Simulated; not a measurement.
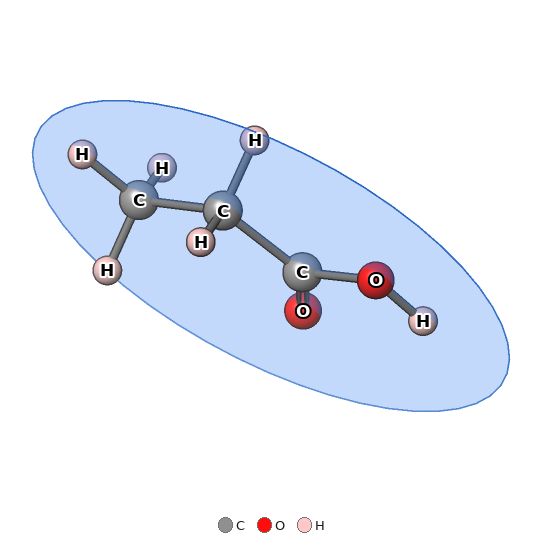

All proper rotation axes (lines) and mirror planes (discs) of the structure are drawn in. Depth is shown by fading: the farther an atom, the more it takes the colour of the background. The computed structure is the end point of a PBE-D4/def2-SVP optimisation. No frequency run is at hand to confirm it as a minimum.

> Name the symmetry elements and the point group.

It has 1 mirror plane. Point group Cs. The group has 2 operations. The geometry is achiral, and symmetry allows a dipole moment.

Timing: the calculation behind this (11 atoms in its input) took 6.5 s of wall time on 4 threads of Arm Neoverse V1. The host was shared, and the program was a development build.
